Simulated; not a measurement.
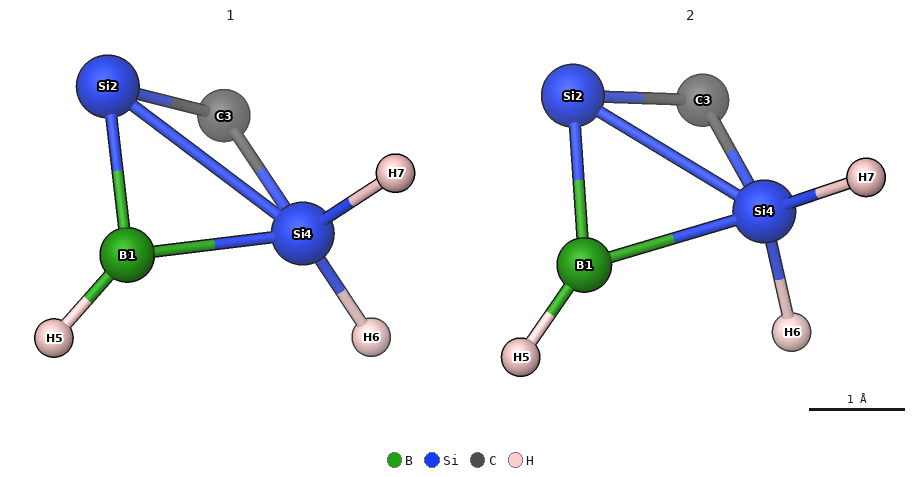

Two geometries of CH$_{3}$BSi$_{2}$, drawn at one scale. One is the start of a relaxation, the other its converged end. The picture is a ball-and-stick view, seen at a tilt.

Computed with an electronic-structure code, RKS PBE0-D4/def2-TZVP. Set-up: force threshold 0.005 eV/Å; at most 200 steps.

Which of the two is the end point?

Structure 2 is the relaxed one. After 9 accepted moves (10 points after the start) the energy has fallen by 0.587 eV. The largest force component goes from 2 to 0.0037 eV/Å. The line search rejected the trial step at point 6 of the run, counted from 0. The largest move after the best rigid fit is that of H6, 0.42 Å. By element the largest moves are H 0.42 Å, C 0.26 Å, Si 0.24 Å, B 0.12 Å. Among the contacts that change: Si2–Si4 2.570 → 2.366 Å, B1–Si4 1.954 → 2.043 Å, B1–Si2 1.880 → 1.934 Å, C3–Si4 1.944 → 1.894 Å. Among the angles between lasting bonds that change: B1–Si4–H6 121.2° → 93.9°, Si2–Si4–H6 147.3° → 123.7°, Si2–Si4–H7 105.5° → 123.5°. The run took 41 s on 2 threads of Arm Neoverse V1, on a shared host.
